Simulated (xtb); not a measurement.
Geometry relaxation of CH₂BrF₂Si (charge −1) (part 1 of 3)

- system: CH₂BrF₂Si, charge −1
- method: GFN1-xTB (xtb 6.7.1)

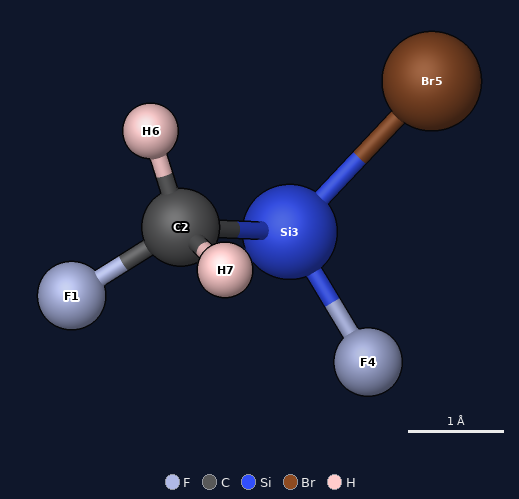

*The structure as given in the input (ball-and-stick view, seen at a tilt; atoms are numbered from 1 in the order of the input).*

Bond lengths as drawn: Br–Si 2.20 Å, C–F 1.38 Å, C–H 1.09 to 1.10 Å, C–Si 1.91 Å and F–Si 1.60 Å.

**Results in brief**

```tsv
quantity	value
outcome	converged
electrons treated	32
total energy	−19.508500 hartree
dispersion energy	−0.002409 hartree
basis functions	36
HOMO	−3.99 eV
LUMO	0.11 eV
zero-point energy	0.031515 hartree
wavenumbers, lowest and highest	64 and 2922 cm⁻¹
hardware	1 thread of Intel Xeon @ 2.50GHz (Skylake/Cascade Lake), 192 GiB of memory available, shared host
peak memory	0.075 GiB
```

**Input file (coord)**
```
$coord
      2.205631640879     -1.306235389125      2.807622795140  f
      1.334902534436      0.584435598563      1.246009817533  c
     -1.197443856130     -0.698820720887     -0.967936618295  si
      0.169527330640     -2.052828386442     -3.298649231363  f
     -3.177442197730      2.563507974361     -2.595765599308  br
      0.631470881805      2.087807217009      2.477922278177  h
      2.977282406609      1.305668471288      0.213709127434  h
$end
```

Command:
```bash
xtb --ohess --chrg -1 --gfn 1 -- coord | tee xtb.out
```

**What the program printed**
```
* xtb version 6.7.1
   ID    Z sym.   atoms
    1    9 f      1, 4
    2    6 c      2
    3   14 si     3
    4   35 br     5
    5    1 h      6, 7

           -------------------------------------------------
          |                Calculation Setup                |
           -------------------------------------------------

          program call               : xtb --ohess --chrg -1 --gfn 1 -- coord
          coordinate file            : coord
          omp threads                :                     1

           -------------------------------------------------
          |                 G F N 1 - x T B                 |
           -------------------------------------------------

      * Hamiltonian:
        H0-scaling (s, p, d)           1.850000    2.250000    2.000000
        zeta-weighting                 0.000000
      * Dispersion:
        s8                             2.400000
        a1                             0.630000
        a2                             5.000000
        s9                             0.000000
      * Repulsion:
        kExp                           1.500000
        rExp                           1.000000
      * Coulomb:
        alpha                          2.000000
        third order                    atomic
        anisotropic                    false
      * Halogen bond correction:
        rad-scale                      1.300000
        damping                        0.440000

          ...................................................
          :                      SETUP                      :
          :.................................................:
          :  # basis functions                  36          :
          :  # atomic orbitals                  34          :
          :  # shells                           16          :
          :  # electrons                        32          :
          :  # halogen bonds                     0          :
          :  max. iterations                   250          :
          :  Hamiltonian                  GFN1-xTB          :
          :  restarted?                      false          :
          :  GBSA solvation                  false          :
          :  PC potential                    false          :
          :  electronic temp.          300.0000000     K    :
          :  accuracy                    1.0000000          :
          :  -> integral cutoff          0.2500000E+02      :
          :  -> integral neglect         0.1000000E-07      :
          :  -> SCF convergence          0.1000000E-05 Eh   :
          :  -> wf. convergence          0.2000000E-04 e    :
          :  Broyden damping             0.4000000          :
          :  net charge                         -1          :
          :  unpaired electrons                  0          :
          ...................................................

 iter      E             dE          RMSdq      gap      omega  full diag
   1    -19.1965849 -0.191966E+02  0.100E+01    3.71       0.0  T
   2    -19.2928445 -0.962596E-01  0.492E+00    2.22       1.0  T
   3    -19.5633119 -0.270467E+00  0.264E+00    4.27       1.0  T
   4    -19.5679073 -0.459542E-02  0.105E+00    4.11       1.0  T
   5    -19.5678706  0.366699E-04  0.148E-01    4.10       1.0  T
   6    -19.5679275 -0.568289E-04  0.452E-02    4.11       1.0  T
   7    -19.5679272  0.249594E-06  0.184E-02    4.11       2.0  T
   8    -19.5679289 -0.170188E-05  0.511E-03    4.12       7.4  T
   9    -19.5679289 -0.740927E-08  0.296E-03    4.12      12.8  T
  10    -19.5679289 -0.153023E-07  0.594E-04    4.12      63.7  T
  11    -19.5679289 -0.413435E-08  0.398E-05    4.12     949.7  T
  12    -19.5679289 -0.245102E-10  0.698E-06    4.12    5412.0  T

   *** convergence criteria satisfied after 12 iterations ***

         #    Occupation            Energy/Eh            Energy/eV
      -------------------------------------------------------------
         1        2.0000           -0.6378134             -17.3558
       ...           ...                  ...                  ...
        10        2.0000           -0.3286650              -8.9434
        11        2.0000           -0.2965224              -8.0688
        12        2.0000           -0.2873956              -7.8204
        13        2.0000           -0.2487576              -6.7690
        14        2.0000           -0.2410714              -6.5599
        15        2.0000           -0.2344624              -6.3800
        16        2.0000           -0.1307475              -3.5578 (HOMO)
        17                          0.0204914               0.5576 (LUMO)
        18                          0.0332885               0.9058
        19                          0.0547955               1.4911
        20                          0.0882138               2.4004
        21                          0.1048319               2.8526
       ...                                ...                  ...
        34                          1.1580990              31.5135
      -------------------------------------------------------------
                  HL-Gap            0.1512389 Eh            4.1154 eV
             Fermi-level           -0.0551281 Eh           -1.5001 eV

 SCC (total)                   0 d,  0 h,  0 min,  0.011 sec
 SCC setup                      ...        0 min,  0.000 sec (  0.835%)
 Dispersion                     ...        0 min,  0.000 sec (  0.320%)
 classical contributions        ...        0 min,  0.000 sec (  0.145%)
 integral evaluation            ...        0 min,  0.003 sec ( 23.761%)
 iterations                     ...        0 min,  0.004 sec ( 34.518%)
 molecular gradient             ...        0 min,  0.004 sec ( 38.638%)
 printout                       ...        0 min,  0.000 sec (  1.664%)

         :::::::::::::::::::::::::::::::::::::::::::::::::::::
         ::                     SUMMARY                     ::
         :::::::::::::::::::::::::::::::::::::::::::::::::::::
         :: total energy             -19.488356732729 Eh    ::
         :: gradient norm              0.096659762599 Eh/a0 ::
         :: HOMO-LUMO gap              4.115419884900 eV    ::
         ::.................................................::
         :: SCC energy               -19.567928929235 Eh    ::
         :: -> electrostatic           0.138143408659 Eh    ::
         :: repulsion energy           0.081953870277 Eh    ::
         :: dispersion energy         -0.002381673772 Eh    ::
         :: halogen bond corr.         0.000000000000 Eh    ::
         :: add. restraining           0.000000000000 Eh    ::
         :: total charge              -1.000000000000 e     ::
         :::::::::::::::::::::::::::::::::::::::::::::::::::::

      -----------------------------------------------------------
     |                   =====================                   |
     |                        A N C O P T                        |
     |                   =====================                   |
     |               Approximate Normal Coordinate               |
     |                Rational Function Optimizer                |
      -----------------------------------------------------------
      -----------------------------------------------------------
     |                   =====================                   |
     |                        A N C O P T                        |
     |                   =====================                   |
     |               Approximate Normal Coordinate               |
     |                Rational Function Optimizer                |
      -----------------------------------------------------------

          ...................................................
          :                      SETUP                      :
          :.................................................:
          :   optimization level            normal          :
          :   max. optcycles                   200          :
          :   ANC micro-cycles                  20          :
          :   degrees of freedom                15          :
          :.................................................:
          :   RF solver                   davidson          :
          :   write xtbopt.log                true          :
          :   linear?                        false          :
          :   energy convergence         0.5000000E-05 Eh   :
          :   grad. convergence          0.1000000E-02 Eh/α :
          :   maxmium RF displ.          1.0000000          :
          :   Hlow (freq-cutoff)         0.1000000E-01      :
          :   Hmax (freq-cutoff)         5.0000000          :
          :   S6 in model hess.         20.0000000          :
          ...................................................

generating ANC from exact Hessian ...
Using Lindh-Hessian (1995)
 Shifting diagonal of input Hessian by    7.4504750810089424E-003
 Lowest  eigenvalues of input Hessian
    0.000000    0.000000    0.000000    0.000000    0.000000    0.000000
    0.010000    0.012574    0.025327    0.031174    0.049610    0.058951
    0.115777    0.144550    0.149037    0.190687    0.396352    0.912580
 Highest eigenvalues
    0.190687    0.396352    0.912580    1.068160    1.387975    1.623011

........................................................................
.............................. CYCLE    1 ..............................
........................................................................

 iter      E             dE          RMSdq      gap      omega  full diag
   1    -19.5679289 -0.195679E+02  0.360E-06    4.12       0.0  T
   2    -19.5679289 -0.568434E-13  0.114E-06    4.12   33116.7  T
   3    -19.5679289  0.177636E-13  0.107E-06    4.12   35445.9  T
     SCC iter.                  ...        0 min,  0.001 sec
     gradient                   ...        0 min,  0.004 sec
 * total energy  :   -19.4883567 Eh     change       -0.6394885E-13 Eh
   gradient norm :     0.0966100 Eh/α   predicted     0.0000000E+00 (-100.00%)
   displ. norm   :     0.5478345 α      lambda       -0.4417314E-01
   maximum displ.:     0.2939925 α      in ANC's #7, #1, #10, ...

........................................................................
.............................. CYCLE    2 ..............................
........................................................................

 iter      E             dE          RMSdq      gap      omega  full diag
   1    -19.5507063 -0.195507E+02  0.152E+00    3.79       0.0  T
   2    -19.5562753 -0.556894E-02  0.609E-01    3.93       1.0  T
   3    -19.5564857 -0.210461E-03  0.388E-01    3.88       1.0  T
   4    -19.5567883 -0.302622E-03  0.411E-02    3.90       1.0  T
   5    -19.5567935 -0.517084E-05  0.263E-02    3.90       1.4  T
   6    -19.5567966 -0.312355E-05  0.429E-03    3.90       8.8  T
   7    -19.5567966 -0.815951E-08  0.980E-04    3.90      38.6  T
   8    -19.5567966 -0.158508E-08  0.553E-04    3.90      68.4  T
   9    -19.5567966 -0.154349E-08  0.195E-05    3.90    1940.9  T
  10    -19.5567966 -0.147082E-11  0.650E-06    3.90    5811.7  T
     SCC iter.                  ...        0 min,  0.003 sec
     gradient                   ...        0 min,  0.004 sec
 * total energy  :   -19.5045699 Eh     change       -0.1621316E-01 Eh
   gradient norm :     0.0354279 Eh/α   predicted    -0.2871524E-01 (  77.11%)
   displ. norm   :     0.2526802 α      lambda       -0.4373424E-02
   maximum displ.:     0.1557889 α      in ANC's #1, #2, #10, ...

........................................................................
.............................. CYCLE    3 ..............................
........................................................................

 iter      E             dE          RMSdq      gap      omega  full diag
   1    -19.5598103 -0.195598E+02  0.309E-01    4.08       0.0  T
   2    -19.5608422 -0.103190E-02  0.116E-01    4.03       1.0  T
   3    -19.5610237 -0.181456E-03  0.279E-02    4.05       1.4  T
   4    -19.5610243 -0.575805E-06  0.110E-02    4.05       3.4  T
   5    -19.5610243 -0.594780E-07  0.153E-03    4.05      24.8  T
   6    -19.5610243 -0.682025E-08  0.250E-04    4.05     150.9  T
   7    -19.5610243 -0.145782E-09  0.561E-05    4.05     674.0  T
   8    -19.5610243 -0.564881E-11  0.962E-06    4.05    3930.0  T
     SCC iter.                  ...        0 min,  0.002 sec
     gradient                   ...        0 min,  0.004 sec
 * total energy  :   -19.5075043 Eh     change       -0.2934409E-02 Eh
   gradient norm :     0.0148610 Eh/α   predicted    -0.2326328E-02 ( -20.72%)
   displ. norm   :     0.2025587 α      lambda       -0.2099483E-02
   maximum displ.:     0.1248813 α      in ANC's #5, #2, #4, ...

........................................................................
.............................. CYCLE    4 ..............................
........................................................................
```

The xtb run behind this (7 atoms in its input) needed 0.5 s on one thread of Intel Xeon Platinum 8259CL (Skylake/Cascade Lake). The machine was shared, so the time is rough.
